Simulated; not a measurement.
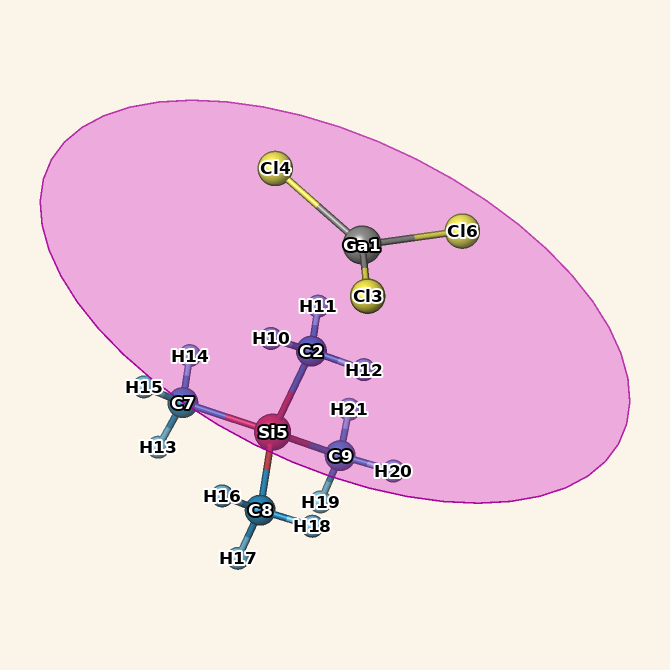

A disc through the centre of mass is drawn in. Depth is shown by fading: the farther an atom, the more it takes the colour of the background. The computed structure is the end point of a PBE0-D4/def2-TZVP optimisation. No frequency run is at hand to confirm it as a minimum.

> Is the plane of the disc a mirror plane of the structure?

No. The point group is C3v, with 1 C3 axis and 3 mirror planes, and this plane isn't one of its mirror planes.

Cost: the PBE0-D4/def2-TZVP run behind this (21 atoms in its input) took 62 s of wall time on one NVIDIA H100 GPU, with 11 threads of AMD EPYC 7R13. The host was shared with other jobs. The program was a development build.
